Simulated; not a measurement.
## Run report: CH4AlF, nudged elastic band

The run: nudged elastic band of CH4AlF. Method and program: RKS r2SCAN-D4/def2-SVP.

It belongs to a series of runs on one base structure; here: band between the two ends. Figures and captions count atoms from 1; the log counts them from 0 in places.

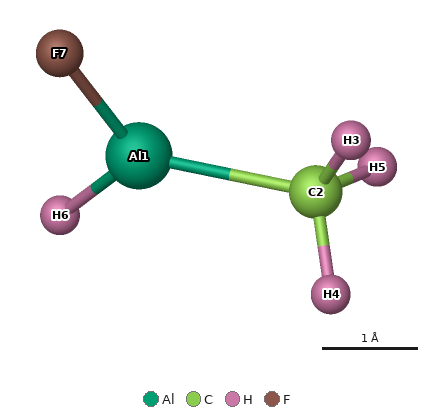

The input geometry (ball-and-stick view, seen at a tilt; atoms are numbered from 1 in the order of the input). Sticks mark near contacts.

Input
```yaml
crystal:
  periodic: [false, false, false]
  atoms:
    - { symbol: Al, position_ang: [0.60744, 0.042345, -0.000323] }
    - { symbol: C, position_ang: [1.080793, -0.03575, 1.879277] }
    - { symbol: H, position_ang: [0.211076, -0.19647, 2.53596] }
    - { symbol: H, position_ang: [1.805326, -0.845733, 2.074937] }
    - { symbol: H, position_ang: [1.576368, 0.897769, 2.199601] }
    - { symbol: H, position_ang: [1.622987, 0.250574, -1.195999] }
    - { symbol: F, position_ang: [-0.996693, -0.112734, -0.442453] }
basis:
  gaussian: { orbitals: def2-SVP }
hamiltonian:
  xc: r2scan
  dispersion: d4
neb:
  order_check: false
  images: 5
  f_tol: 0.05
  max_iterations: 60
  final_atoms:
    - { symbol: Al, position_ang: [-0.79642233, 0.94075625, -1.02380554] }
    - { symbol: C, position_ang: [1.62574466, -0.1323934, 1.62378626] }
    - { symbol: H, position_ang: [0.6080838, -0.44820013, 1.35551668] }
    - { symbol: H, position_ang: [1.99399148, -0.75417984, 2.45165043] }
    - { symbol: H, position_ang: [1.61878075, 0.92043404, 1.93825952] }
    - { symbol: H, position_ang: [2.2949137, -0.25007267, 0.75952253] }
    - { symbol: F, position_ang: [-1.43779506, -0.27634324, -0.05392987] }
  initial_path:
    images:
      - { positions_ang: [[0.60744, 0.042345, -0.000323], [1.080793, -0.03575, 1.879277], [0.211076, -0.19647, 2.53596], [1.805326, -0.845733, 2.074937], [1.576368, 0.897769, 2.199601], [1.622987, 0.250574, -1.195999], [-0.996693, -0.112734, -0.442453]] }
      - { positions_ang: [[0.40783924, 0.0356202, -0.00252604], [1.18691261, -0.02864549, 1.80572113], [0.27179499, -0.23690765, 2.36285208], [1.92222771, -0.80997653, 2.0586636], [1.59719365, 0.93131207, 2.14788091], [1.66830631, 0.16747999, -0.73860181], [-1.1469775, -0.05888159, -0.58298987]] }
      - { positions_ang: [[0.20823848, 0.0288954, -0.00472909], [1.29303221, -0.02154099, 1.73216526], [0.33251398, -0.2773453, 2.18974417], [2.03912942, -0.77422005, 2.0423902], [1.61801929, 0.96485514, 2.09616083], [1.71362561, 0.08438598, -0.28120462], [-1.297262, -0.00502918, -0.72352674]] }
      - { positions_ang: [[0.00863772, 0.02217061, -0.00693213], [1.39915182, -0.01443648, 1.65860939], [0.39323297, -0.31778295, 2.01663625], [2.15603113, -0.73846358, 2.02611679], [1.63884494, 0.99839821, 2.04444074], [1.75894492, 0.00129197, 0.17619257], [-1.4475465, 0.04882322, -0.86406362]] }
      - { positions_ang: [[-0.25971563, 0.32836582, -0.34588993], [1.47468277, -0.05375546, 1.64700168], [0.46484991, -0.36125534, 1.79626306], [2.10201791, -0.74370233, 2.16796134], [1.63215688, 0.97241015, 2.009047], [1.93760118, -0.08249624, 0.37063589], [-1.44429602, -0.0595656, -0.59401904]] }
      - { positions_ang: [[-0.52806898, 0.63456104, -0.68484774], [1.55021371, -0.09307443, 1.63539397], [0.53646686, -0.40472774, 1.57588987], [2.04800469, -0.74894109, 2.30980589], [1.62546881, 0.94642209, 1.97365326], [2.11625744, -0.16628446, 0.56507921], [-1.44104554, -0.16795442, -0.32397445]] }
      - { positions_ang: [[-0.79642233, 0.94075625, -1.02380554], [1.62574466, -0.1323934, 1.62378626], [0.6080838, -0.44820013, 1.35551668], [1.99399148, -0.75417984, 2.45165043], [1.61878075, 0.92043404, 1.93825952], [2.2949137, -0.25007267, 0.75952253], [-1.43779506, -0.27634324, -0.05392987]] }
```

Machine: 1 thread of Intel Xeon (Granite Rapids), 32 GiB of memory available, shared host.

Command:
```bash
dft run input.yaml --threads 1 --pin off --max-ram 2048MiB --backend cpu --events-out ev --progress --plain --runs-dir out
```

Output
```
Engine: dft, x86_64-unknown-linux-gnu
Functional definition: r2SCAN
  parameter k0 = 0.174
  parameter k1 = 0.065
  parameter a1 = 4.9479
  exchange = r2scan_x(k0 = k0, k1 = k1, a1 = a1)
  correlation = r2scan_c
731 factors; their error is unknown
mean field evaluation 1: about -10402.6893 eV, gradient 5.9e1 eV
mean field evaluation 2: about -10392.2863 eV, gradient 9.0e1 eV
mean field evaluation 4: about -10410.3095 eV, gradient 5.1e0 eV
mean field evaluation 8: about -10410.3382 eV, gradient 2.9e-2 eV
mean field -10410.33819044 eV, -382.5728721181 hartree, gradient 4.3e-5 eV, S^2 0.000000; 0 other end points of the search recorded, 0 dependent functions left out
the calculation of the forces begins
reference -10410.33820154 eV, -382.5728725259 hartree; 16, 16 occupied and 50, 50 virtual orbitals, 731 factors
731 factors; their error is unknown
mean field evaluation 16: about -10377.8924 eV, gradient 1.3e2 eV
mean field -10409.71842335 eV, -382.5500960976 hartree, gradient 5.9e-5 eV, S^2 0.000000; 0 other end points of the search recorded, 0 dependent functions left out
[... from here on the field's lines of each further geometry are left out, up to the last ...]
NEB iter   1: max|band force component| = 3.481e1 eV/Å  barrier→ = 7.4703 eV  barrier← = 6.8532 eV  Δτ_max = 0.2000 Å  (179 SCF iters)
NEB iter   2: max|band force component| = 1.359e1 eV/Å  barrier→ = 3.5312 eV  barrier← = 2.9140 eV  Δτ_max = 0.1942 Å  (166 SCF iters)
NEB iter   3: max|band force component| = 6.698e0 eV/Å  barrier→ = 2.9837 eV  barrier← = 2.3666 eV  Δτ_max = 0.1946 Å  (153 SCF iters)
NEB iter   4: max|band force component| = 3.458e0 eV/Å  barrier→ = 2.6135 eV  barrier← = 1.9964 eV  Δτ_max = 0.2000 Å  (154 SCF iters)
NEB iter   5: max|band force component| = 2.183e0 eV/Å  barrier→ = 2.5456 eV  barrier← = 1.9285 eV  Δτ_max = 0.1914 Å  (154 SCF iters)
NEB iter   6: max|band force component| = 1.223e0 eV/Å  barrier→ = 2.4086 eV  barrier← = 1.7914 eV  Δτ_max = 0.1816 Å  (145 SCF iters)
NEB iter   7: max|band force component| = 4.041e0 eV/Å  barrier→ = 2.3692 eV  barrier← = 1.7520 eV  Δτ_max = 0.0998 Å  (146 SCF iters)
NEB iter   8: max|band force component| = 7.650e-1 eV/Å  barrier→ = 2.3972 eV  barrier← = 1.7801 eV  Δτ_max = 0.1952 Å  (141 SCF iters)
NEB iter   9: max|band force component| = 3.082e0 eV/Å  barrier→ = 2.5896 eV  barrier← = 1.9725 eV  CI = image 2  Δτ_max = 0.1932 Å  (149 SCF iters)
NEB iter  10: max|band force component| = 2.943e0 eV/Å  barrier→ = 3.2011 eV  barrier← = 2.5840 eV  CI = image 2  Δτ_max = 0.1991 Å  (152 SCF iters)
NEB iter  11: max|band force component| = 8.120e-1 eV/Å  barrier→ = 3.6028 eV  barrier← = 2.9857 eV  CI = image 2  Δτ_max = 0.1391 Å  (146 SCF iters)
NEB iter  12: max|band force component| = 3.770e-1 eV/Å  barrier→ = 3.5370 eV  barrier← = 2.9199 eV  CI = image 2  Δτ_max = 0.1756 Å  (139 SCF iters)
NEB iter  13: max|band force component| = 1.998e-1 eV/Å  barrier→ = 3.5086 eV  barrier← = 2.8915 eV  CI = image 2  Δτ_max = 0.0881 Å  (140 SCF iters)
NEB iter  14: max|band force component| = 1.837e-1 eV/Å  barrier→ = 3.4977 eV  barrier← = 2.8806 eV  CI = image 2  Δτ_max = 0.1968 Å  (140 SCF iters)
NEB iter  15: max|band force component| = 5.095e-1 eV/Å  barrier→ = 3.4941 eV  barrier← = 2.8770 eV  CI = image 2  Δτ_max = 0.0845 Å  (138 SCF iters)
NEB iter  16: max|band force component| = 1.177e-1 eV/Å  barrier→ = 3.4910 eV  barrier← = 2.8738 eV  CI = image 2  Δτ_max = 0.0360 Å  (136 SCF iters)
NEB iter  17: max|band force component| = 8.635e-2 eV/Å  barrier→ = 3.4911 eV  barrier← = 2.8739 eV  CI = image 2  Δτ_max = 0.0316 Å  (140 SCF iters)
the calculation of the forces begins
reference -10409.70602567 eV, -382.5496404914 hartree; 16, 16 occupied and 50, 50 virtual orbitals, 731 factors
731 factors; their error is unknown
mean field evaluation 800: about -10367.6707 eV, gradient 1.1e2 eV
mean field -10406.84675096 eV, -382.4445640835 hartree, gradient 9.3e-6 eV, S^2 0.000000; 1 other end points of the search recorded, 0 dependent functions left out
the calculation of the forces begins
reference -10406.84676208 eV, -382.4445644923 hartree; 16, 16 occupied and 50, 50 virtual orbitals, 731 factors
NEB iter  18: max|band force component| = 3.949e-2 eV/Å  barrier→ = 3.4908 eV  barrier← = 2.8736 eV  CI = image 2  Δτ_max = 0.0000 Å  (275 SCF iters)
```

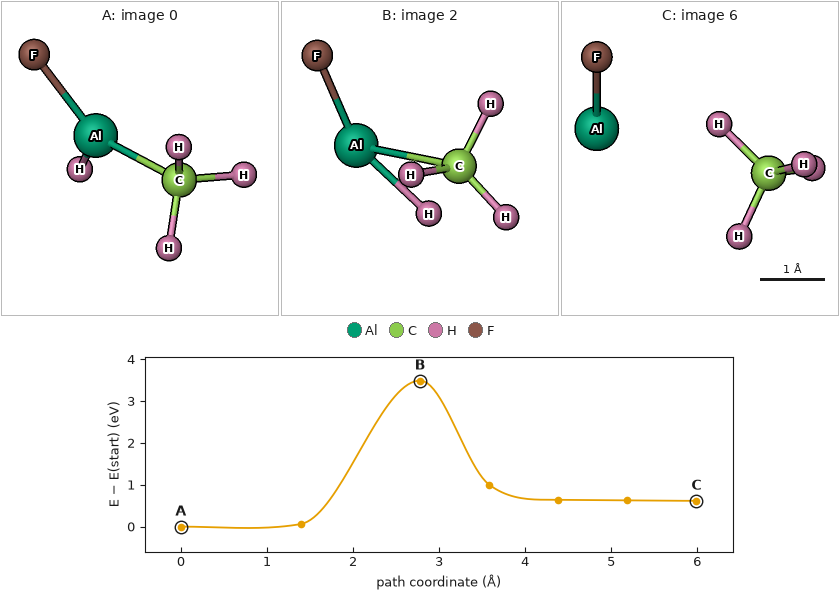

Images of the last band (counted from 0; ball-and-stick, seen at a tilt) above the energy along the path; the line is a cubic interpolation that uses the forces. The highest image is number 2, 3.491 eV above the start and 2.874 eV above the end (the climbing image); the end lies 0.617 eV above the start. The path is 5.99 Å long. The band converged in 18 iterations.

```
Total energy: -10406.86712064 eV, -382.4453126556 hartree
Atom 0 at     0.341170    -0.186570    -0.366034 Å, force    -0.034927    -0.002391     0.002248 eV/Å
Atom 1 at     1.222277     0.019575     1.591319 Å, force     0.009536     0.023248    -0.000746 eV/Å
Atom 2 at     0.429623    -0.653187     1.989247 Å, force    -0.007350    -0.007440    -0.001978 eV/Å
Atom 3 at     2.182649    -0.309805     2.013056 Å, force    -0.003421    -0.009091    -0.010918 eV/Å
Atom 4 at     1.027679     1.070571     1.873660 Å, force    -0.007500     0.000460     0.004276 eV/Å
Atom 5 at     1.837005    -0.485972     0.019778 Å, force     0.039423    -0.007665     0.007198 eV/Å
Atom 6 at    -1.133105     0.545388    -0.070026 Å, force     0.004239     0.002880    -0.000079 eV/Å
Dipole moment:     0.212862    -0.066183     0.157905 e Å
this run last wrote the band of iteration 18 to [file]
```

The last band as extended XYZ (Å, eV, eV/Å)
```
7
Properties=species:S:1:pos:R:3:forces:R:3 image=0 energy=-10410.35788
Al    0.6074    0.0423   -0.0003   -0.0050   0.0030   0.0010
C     1.0808   -0.0357    1.8793    0.0030   0.0005  -0.0054
H     0.2111   -0.1965    2.5360    0.0008   0.0009   0.0000
H     1.8053   -0.8457    2.0749    0.0003  -0.0018   0.0005
H     1.5764    0.8978    2.1996   -0.0006   0.0009   0.0049
H     1.6230    0.2506   -1.1960    0.0047  -0.0015  -0.0005
F    -0.9967   -0.1127   -0.4425   -0.0033  -0.0020  -0.0004
7
Properties=species:S:1:pos:R:3:forces:R:3 image=1 energy=-10410.29727
Al    0.5824   -0.0135   -0.0052    0.1006   0.0487   0.1548
C     1.0967    0.0076    1.8435   -0.0583  -0.0108   0.1136
H     0.4400   -0.6796    2.4011   -0.0057   0.0297   0.2054
H     2.1393   -0.3157    1.9939   -0.0245   0.0189   0.0058
H     0.9738    1.0121    2.2776   -0.0196   0.0084   0.1587
H     1.6460   -0.4713   -1.0589   -0.0904  -0.0354  -0.4778
F    -0.9708    0.4604   -0.4009    0.0979  -0.0595  -0.1605
7
Properties=species:S:1:pos:R:3:forces:R:3 image=2 energy=-10406.86711
Al    0.3412   -0.1866   -0.3660   -0.0349  -0.0024   0.0022
C     1.2223    0.0196    1.5913    0.0095   0.0232  -0.0007
H     0.4296   -0.6532    1.9892   -0.0073  -0.0074  -0.0020
H     2.1826   -0.3098    2.0131   -0.0034  -0.0091  -0.0109
H     1.0277    1.0706    1.8737   -0.0075   0.0005   0.0043
H     1.8370   -0.4860    0.0198    0.0394  -0.0077   0.0072
F    -1.1331    0.5454   -0.0700    0.0042   0.0029  -0.0001
7
Properties=species:S:1:pos:R:3:forces:R:3 image=3 energy=-10409.35725
Al    0.0979   -0.3679   -0.7804   -0.5249  -0.1913  -0.9660
C     1.3584   -0.0324    1.5721    0.3200  -0.1900  -0.0514
H     0.4631   -0.5580    1.9478    0.1784  -0.0612  -0.2233
H     2.2201   -0.2977    2.1902    0.1376   0.0138   0.3242
H     1.1634    1.0519    1.6313    0.1476  -0.1789  -0.3095
H     1.6700   -0.3972    0.5362   -0.3109   0.5420   1.0411
F    -1.0657    0.6012   -0.0462    0.0523   0.0656   0.1850
7
Properties=species:S:1:pos:R:3:forces:R:3 image=4 energy=-10409.71720
Al   -0.3274    0.0138   -1.3226   -0.0341   0.0105  -0.0171
C     1.4840   -0.1029    1.6695    0.0008  -0.0048   0.0282
H     0.6555   -0.7977    1.8579    0.0053  -0.0059   0.0015
H     2.3010   -0.2945    2.3776    0.0019   0.0019   0.0121
H     1.1183    0.9251    1.7856    0.0039   0.0049  -0.0075
H     1.8635   -0.2470    0.6470    0.0162  -0.0020  -0.0031
F    -1.1876    0.5031    0.0360    0.0060  -0.0046  -0.0140
7
Properties=species:S:1:pos:R:3:forces:R:3 image=5 energy=-10409.72888
Al   -0.5246    0.6423   -1.2536   -0.0048   0.0060   0.0014
C     1.5584   -0.1399    1.6474    0.0020   0.0009  -0.0087
H     0.6095   -0.6869    1.5829   -0.0042   0.0072   0.0026
H     2.2238   -0.6199    2.3773   -0.0048  -0.0048   0.0040
H     1.3581    0.8935    1.9619    0.0065   0.0028   0.0006
H     2.0528   -0.1333    0.6650    0.0074  -0.0015   0.0034
F    -1.3706    0.0442    0.0701   -0.0021  -0.0106  -0.0033
7
Properties=species:S:1:pos:R:3:forces:R:3 image=6 energy=-10409.74074
Al   -0.7964    0.9408   -1.0238   -0.0061  -0.0088   0.0068
C     1.6257   -0.1324    1.6238    0.0031  -0.0155   0.0008
H     0.6081   -0.4482    1.3555    0.0176   0.0034   0.0032
H     1.9940   -0.7542    2.4516   -0.0090   0.0131  -0.0165
H     1.6188    0.9204    1.9383   -0.0009   0.0003   0.0026
H     2.2949   -0.2501    0.7595   -0.0111  -0.0018   0.0101
F    -1.4378   -0.2763   -0.0539    0.0063   0.0093  -0.0071
```

Results in brief

```tsv
quantity	value
outcome	converged
highest image above the start	3.491 eV
highest image above the end	2.874 eV
wall time	1.8 min
peak memory	0.14 GiB
```

Remarks

Whether the highest image is a saddle point, and of what order, was not checked.
